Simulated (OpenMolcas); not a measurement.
# Al2H4: geometry relaxation (part 1 of 4)

System: Al2H4.
Method: HF/ANO-XS-MB, UHF, BSS, PCM solvent chlorobenzene (OpenMolcas 26.06).

The run did not end well. The geometry comes from this level: GFN2-xTB.

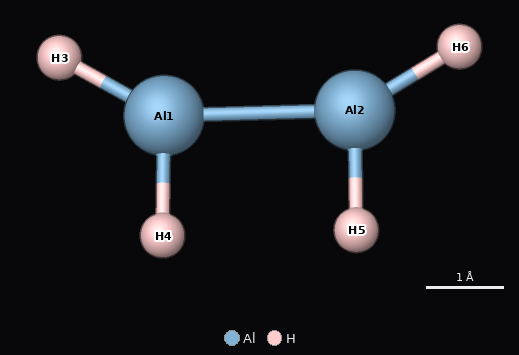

Fig. 1: The structure as given in the input (ball-and-stick view, seen at a tilt; atoms are numbered from 1 in the order of the input). Sticks mark near contacts.

**Outcome**

| quantity | value |
| --- | --- |
| outcome | not converged |
| basis functions | 22 |
| hardware | 1 thread of Intel Xeon @ 2.90GHz (Ice Lake), 16 GiB of memory available, shared host |
| wall time | 23 s |
| peak memory | 0.23 GiB |

Settings noted for this run: ref set to UHF (from default). The run did not converge. Its last values aren't those of a finished run.

**The input**
```
&GATEWAY
 Coord
 6
 angstrom
 Al      -0.854090      -0.947540       0.010480
 Al       0.449880       1.168890       0.243310
 H       -2.195980      -1.768100       0.274600
 H        0.366300      -1.639050      -0.764220
 H        1.691610       0.512150      -0.527710
 H        0.542270       2.673660       0.763540
 Basis=ANO-XS-MB
 Group=NoSym
 RICD
 RBSS
 RF-Input
 PCM-Model
 Solvent=chlorobenzene
 End of RF-Input
>>> EXPORT MOLCAS_MAXITER=50
>>> Do While

&SEWARD
 Expert

&SCF
 UHF
 Scramble=0.1
 PrOrbitals=1 1

&SLAPAF
>>> EndDo
```

Launched with:
```bash
export MOLCAS_MEM=1860
pymolcas job.input > job.log
```

**What the program printed**
```
--- Start Module: gateway ---

                                              &GATEWAY

                       available to each process: 1.9 GB of memory, 1 thread

++    Symmetry information:
      ---------------------

                    Character Table for C1

                             E
                    a        1  x, y, xy, Rz, z, xz, Ry, yz, Rx, I
--

++    Basis set information:
      ----------------------

      Basis set label: AL.ANO-XS...3S2P.

      Electronic valence basis set:
      ------------------
      Associated Effective Charge  13.000000 au
      Associated Actual Charge     13.000000 au
      Nuclear Model: Finite nucleus - Gaussian distribution
        Gaussian exponent, Xi/bohr**(-2):  4.43360E+08

      Shell  nPrim  nBasis  Cartesian Spherical Contaminant
         s      11       3        X
         p       7       2        X

      Basis set label: H.ANO-XS...1S.

      Electronic valence basis set:
      ------------------
      Associated Effective Charge   1.000000 au
      Associated Actual Charge      1.000000 au
      Nuclear Model: Finite nucleus - Gaussian distribution
        Gaussian exponent, Xi/bohr**(-2):  2.12482E+09

      Shell  nPrim  nBasis  Cartesian Spherical Contaminant
         s       4       1        X
--

++    Molecular structure info:
      -------------------------

                    ************************************************
                    **** Cartesian Coordinates / bohr, angstrom ****
                    ************************************************

     Center  Label                x              y              z                     x              y              z
        1      AL1             -1.613996      -1.790591       0.019804             -0.854090      -0.947540       0.010480
        2      AL2              0.850150       2.208882       0.459789              0.449880       1.168890       0.243310
        3      H3              -4.149801      -3.341225       0.518919             -2.195980      -1.768100       0.274600
        4      H4               0.692207      -3.097356      -1.444166              0.366300      -1.639050      -0.764220
        5      H5               3.196680       0.967823      -0.997227              1.691610       0.512150      -0.527710
        6      H6               1.024742       5.052485       1.442881              0.542270       2.673660       0.763540

                    ***************************************
                    *    InterNuclear Distances / bohr    *
                    ***************************************

               1 AL1           2 AL2           3 H3            4 H4            5 H5            6 H6
    1 AL1      0.000000
    2 AL2      4.718198        0.000000
    3 H3       3.013948        7.470387        0.000000
    4 H4       3.028104        5.639694        5.230508        0.000000
    5 H5       5.637890        3.028089        8.650859        4.795604        0.000000
    6 H6       7.470996        3.013807        9.903735        8.652487        5.230288        0.000000

                    *******************************************
                    *    InterNuclear Distances / angstrom    *
                    *******************************************

               1 AL1           2 AL2           3 H3            4 H4            5 H5            6 H6
    1 AL1      0.000000
    2 AL2      2.496763        0.000000
    3 H3       1.594913        3.953159        0.000000
    4 H4       1.602404        2.984398        2.767866        0.000000
    5 H5       2.983443        1.602396        4.577838        2.537724        0.000000
    6 H6       3.953481        1.594838        5.240831        4.578699        2.767749        0.000000
--

            Nuclear Potential Energy             62.04600366 au

--- Stop Module: gateway /rc=_RC_ALL_IS_WELL_ ---

>>> EXPORT MOLCAS_MAXITER = 50

--- Start Module: seward ---

                                              &SEWARD

                       available to each process: 1.9 GB of memory, 1 thread

 ###############################################################################
 ###    WARNING:  EXPERT option is ON!                                       ###
 ###############################################################################
               SEWARD will generate:
                  Multipole Moment integrals up to order  2
                  Kinetic Energy integrals
                  Nuclear Attraction integrals (finite nuclei - Gaussian type)
                  One-Electron Hamiltonian integrals
                  Velocity integrals
                  Relativistic BSS integrals
                  Reaction Field integrals (PCM)
                  Orbital angular momentum around ( -0.3421   0.1873   0.2148 )
                  Velocity quadrupole around ( -0.3421   0.1873   0.2148 )
                  RI decomposed two-electron repulsion integrals stored Cholesky style
                   - acCD auxiliary basis
                   - CD Threshold:   1.00E-04

                   Integrals are discarded if absolute value <: 1.00E-14
                   Integral cutoff threshold is set to       <: 1.00E-16

            Nuclear Potential Energy             62.04600366 au

      Basis set specifications :
      Symmetry species         a
      Basis functions           22

--- Stop Module: seward /rc=_RC_ALL_IS_WELL_ ---

--- Start Module: scf ---

                                                &SCF

                       available to each process: 1.9 GB of memory, 1 thread

++    Input section:
      --------------

      Header of the integral files:

      Cartesian coordinates in angstrom:
      -----------------------------------------------------
      No.  Label        X            Y            Z
      -----------------------------------------------------
       1   AL1       -0.85409000  -0.94754000   0.01048000
       2   AL2        0.44988000   1.16889000   0.24331000
       3   H3        -2.19598000  -1.76810000   0.27460000
       4   H4         0.36630000  -1.63905000  -0.76422000
       5   H5         1.69161000   0.51215000  -0.52771000
       6   H6         0.54227000   2.67366000   0.76354000
      -----------------------------------------------------
      Nuclear repulsion energy =   62.04600366
--

++    Orbital specifications:
      -----------------------

      Symmetry species               1
                                     a
      Frozen orbitals                0
      Occupied orbitals alpha       15
      Occupied orbitals beta        15
      Secondary orbitals alpha       7
      Secondary orbitals beta        7
      Deleted orbitals               0
      Total number of orbitals      22
      Number of basis functions     22
--

      Molecular charge                           0.000

      Polarizable Continuum Model (PCM) activated
      Solvent: chlorobenzene
      Version: Dielectric
      Average area for surface element on the cavity boundary: 0.4000 angstrom^2
      Minimum radius for added spheres: 0.2000 angstrom
      Calculation type: equilibrium

++    Optimization specifications:
      ----------------------------

      SCF Algorithm: LK-RI/DF USCF
      LK screening threshold:                     4.50E-02
      Local-Exchange (LK) algorithm.
       - the density matrix is decomposed
      The actual AO density is used
      Number of density matrices in core                 5
      Maximum number of NDDO SCF iterations            400
      Maximum number of HF SCF iterations              400
      Threshold for SCF energy change             1.00E-09
      Threshold for density matrix                1.00E-04
      Threshold for Fock matrix                   1.50E-04
      Threshold for linear dependence             1.00E-09
      Threshold at which DIIS is turned on        1.50E-01
      Maximum depth in the DIIS procedure                5
      Maximum depth in the BFGS Hessian update          30
      Threshold at which QNR/C2DIIS is turned on  7.50E-02
      Threshold for Norm(delta) (QNR/C2DIIS)      1.00E-03
      All orbitals punched on: UHFORB
--

      Input vectors read from INPORB
      Orbital file label: *Guess orbitals
      Start orbitals are scrambled in order to introduce symmetry breaking

++ Convergence information
                               UHF SCF        iterations: Energy and convergence statistics

Iter     Tot. SCF        One-elec.       Two-elec.     Energy      Max Dij or  Max Fij      DNorm      TNorm      AccCon     Time
         Energy          Energy          Energy        Change      Delta Norm                                                in Sec.
   1  -486.999218517  -626.619301899   164.431269773   0.00E+00    4.96E-01*   1.23E-01*    7.32E+00   5.16E+01   None         0.
   2  -486.894834151  -628.260151473   166.176503713   1.04E-01*   2.91E-01*   1.28E-01*    7.63E+00   5.19E+01   EDIIS        0.
   3  -487.173604280  -628.511125854   166.148707965  -2.79E-01*   8.41E-02*   3.93E-02*    7.29E+00   5.19E+01   EDIIS        0.
   4  -487.195167571  -629.089785068   166.705803887  -2.16E-02*   1.25E-02*   1.99E-02*    7.32E+00   5.19E+01   c2DIIS       0.
   5  -487.198747494  -629.386600283   166.999039179  -3.58E-03*   1.29E-02*   1.34E-03*    7.33E+00   5.20E+01   QNRc2DIIS    0.
   6  -487.198776084  -629.383330950   166.995741258  -2.86E-05*   1.75E-02*   9.10E-04*    7.33E+00   5.20E+01   QNRc2DIIS    0.
   7  -487.198790617  -629.382981382   166.995377156  -1.45E-05*   6.04E-03*   5.27E-04*    7.33E+00   5.20E+01   QNRc2DIIS    0.
   8  -487.198792988  -629.383599224   166.995992627  -2.37E-06*   1.82E-02*   3.77E-04*    7.33E+00   5.20E+01   QNRc2DIIS    0.
   9  -487.198798010  -629.383875713   166.996264094  -5.02E-06*   1.28E-03*   1.40E-04     7.33E+00   5.20E+01   QNRc2DIIS    0.
  10  -487.198798163  -629.384339736   166.996727964  -1.53E-07*   4.37E-03*   1.17E-04     7.33E+00   5.20E+01   QNRc2DIIS    0.
  11  -487.198798455  -629.384349565   166.996737501  -2.92E-07*   3.84E-04    1.80E-05     7.33E+00   5.20E+01   QNRc2DIIS    0.
  12  -487.198798464  -629.384371152   166.996759079  -8.90E-09*   3.60E-04    1.38E-05     7.33E+00   5.20E+01   QNRc2DIIS    0.
  13  -487.198798469  -629.384342940   166.996730862  -5.05E-09*   5.76E-05    2.89E-06     7.33E+00   5.20E+01   QNRc2DIIS    0.
  14  -487.198798469  -629.384319783   166.996707705  -2.11E-10    1.01E-05    7.55E-07     7.33E+00   5.20E+01   QNRc2DIIS    0.

       Convergence after  14 Iterations
--

 *****************************************************************************************************************************
 *                                             SCF/KS-DFT Program, Final results                                             *
 *                                                       Final Results                                                       *
 *****************************************************************************************************************************

::    Total SCF energy                               -487.1987984692
      One-electron energy                            -629.3843197830
      Two-electron energy                             166.9967077048
      Nuclear repulsion energy                        -24.8111863910
      Kinetic energy (interpolated)                   491.8801122004
      Virial theorem                                    0.9904828156
      Total spin, S(S+1)                                0.0000000000
      Total spin, S                                     0.0000000000
      Max non-diagonal density matrix element           0.0000052653
      Max non-diagonal Fock matrix element              0.0000005985

      All orbitals with orbital energies smaller than  E(LUMO)+0.5 are printed

++    Molecular orbitals:
      -------------------

      Title: UHF orbitals (alpha)

      Molecular orbitals for symmetry species 1: a

          Orbital            1         2         3         4         5         6         7         8         9        10
          Energy          -58.5647  -58.5634   -4.8829   -4.8820   -3.1751   -3.1738   -3.1732   -3.1727   -3.1722   -3.1718
          Occ. No.          1.0000    1.0000    1.0000    1.0000    1.0000    1.0000    1.0000    1.0000    1.0000    1.0000

          Orbital           11        12        13        14        15        16        17        18        19        20
          Energy           -0.5147   -0.4285   -0.3227   -0.2595   -0.2382    0.0462    0.1472    0.2246    0.4386    0.4694
          Occ. No.          1.0000    1.0000    1.0000    1.0000    1.0000    0.0000    0.0000    0.0000    0.0000    0.0000

          Orbital           21
          Energy            0.4767
          Occ. No.          0.0000

--

++    Static properties:
      ------------------

      LoProp Charges per center

                   AL1      AL2      H3       H4       H5       H6
      Nuclear     13.0000  13.0000   1.0000   1.0000   1.0000   1.0000
      Electronic -13.1780 -13.1915  -0.9396  -0.8841  -0.8717  -0.9351

      Total       -0.1780  -0.1915   0.0604   0.1159   0.1283   0.0649
--

      All orbitals with orbital energies smaller than  E(LUMO)+0.5 are printed

++    Molecular orbitals:
      -------------------

      Title: UHF orbitals (beta)

      Molecular orbitals for symmetry species 1: a

          Orbital            1         2         3         4         5         6         7         8         9        10
          Energy          -58.5647  -58.5634   -4.8829   -4.8820   -3.1751   -3.1738   -3.1732   -3.1727   -3.1722   -3.1718
          Occ. No.          1.0000    1.0000    1.0000    1.0000    1.0000    1.0000    1.0000    1.0000    1.0000    1.0000

          Orbital           11        12        13        14        15        16        17        18        19        20
          Energy           -0.5147   -0.4285   -0.3227   -0.2595   -0.2382    0.0462    0.1472    0.2246    0.4386    0.4694
          Occ. No.          1.0000    1.0000    1.0000    1.0000    1.0000    0.0000    0.0000    0.0000    0.0000    0.0000

          Orbital           21
          Energy            0.4767
          Occ. No.          0.0000

--

++    Molecular charges:
      ------------------

      Mulliken charges per centre and basis function type
      ---------------------------------------------------

                            AL1                     AL2                     H3                      H4                      H5                      H6
                     alpha        beta       alpha        beta       alpha        beta       alpha        beta       alpha        beta       alpha        beta
      1s           1.0000      1.0000      1.0000      1.0000      0.4455      0.4455      0.4103      0.4103      0.4017      0.4017      0.4422      0.4422
      2s           1.0001      1.0001      1.0001      1.0001      0.0000      0.0000      0.0000      0.0000      0.0000      0.0000      0.0000      0.0000
      2px          1.0000      1.0000      1.0000      1.0000      0.0000      0.0000      0.0000      0.0000      0.0000      0.0000      0.0000      0.0000
      2pz          1.0000      1.0000      1.0000      1.0000      0.0000      0.0000      0.0000      0.0000      0.0000      0.0000      0.0000      0.0000
      2py          1.0000      1.0000      1.0001      1.0001      0.0000      0.0000      0.0000      0.0000      0.0000      0.0000      0.0000      0.0000
      3s           0.6155      0.6155      0.6176      0.6176      0.0000      0.0000      0.0000      0.0000      0.0000      0.0000      0.0000      0.0000
      3px          0.4663      0.4663      0.4606      0.4606      0.0000      0.0000      0.0000      0.0000      0.0000      0.0000      0.0000      0.0000
      3pz          0.1214      0.1214      0.1240      0.1240      0.0000      0.0000      0.0000      0.0000      0.0000      0.0000      0.0000      0.0000
      3py          0.4419      0.4419      0.4528      0.4528      0.0000      0.0000      0.0000      0.0000      0.0000      0.0000      0.0000      0.0000
      Total        6.6452      6.6452      6.6552      6.6552      0.4455      0.4455      0.4103      0.4103      0.4017      0.4017      0.4422      0.4422
      Total             13.2905                 13.3103                  0.8910                  0.8205                  0.8034                  0.8843

      Charge           -0.2905                 -0.3103                  0.1090                  0.1795                  0.1966                  0.1157

      Total electronic charge=   30.000000

      Total            charge=   -0.000000
--

++    Static properties:
      ------------------

      LoProp Charges per center

                   AL1      AL2      H3       H4       H5       H6
      Nuclear     13.0000  13.0000   1.0000   1.0000   1.0000   1.0000
      Electronic -13.1780 -13.1915  -0.9396  -0.8841  -0.8717  -0.9351

      Total       -0.1780  -0.1915   0.0604   0.1159   0.1283   0.0649
--
```
